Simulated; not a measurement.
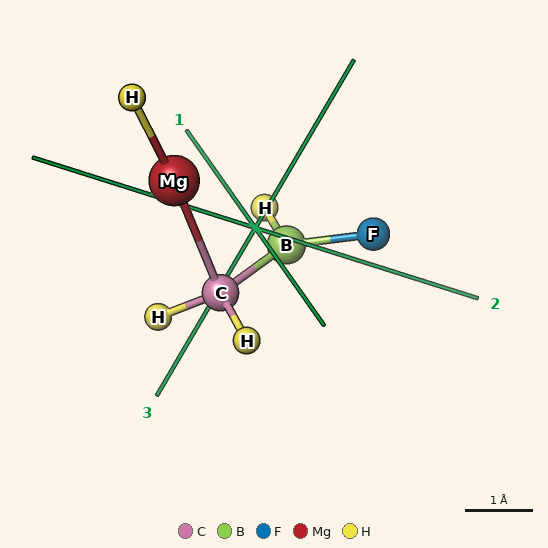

The three principal axes of inertia are drawn and numbered. Atoms fade into the background with distance from the viewer. The geometry was computed by an optimisation with PBE-D4/def2-SVP. No frequency run is at hand to confirm it as a minimum. Masses are those of the most abundant isotopes; constants are for the rigid equilibrium geometry.

Q: Which line is the a axis (least moment of inertia), which b and which c?

A: a is line 2, b is line 3, c is line 1; the moments are 39.6, 162, 184 u Å².

Q: What kind of rotor is it, and what are its rotational constants in GHz?

A: An asymmetric top (C1): A = 12.8, B = 3.12, C = 2.75 GHz. Ray's parameter κ is −0.92, close to the prolate limit.

Run time: a run of the calculation behind this (8 atoms in its input) took 41 s of wall time on 2 threads of Arm Neoverse V1. The host was shared, so the time is rough. The program was a development build.
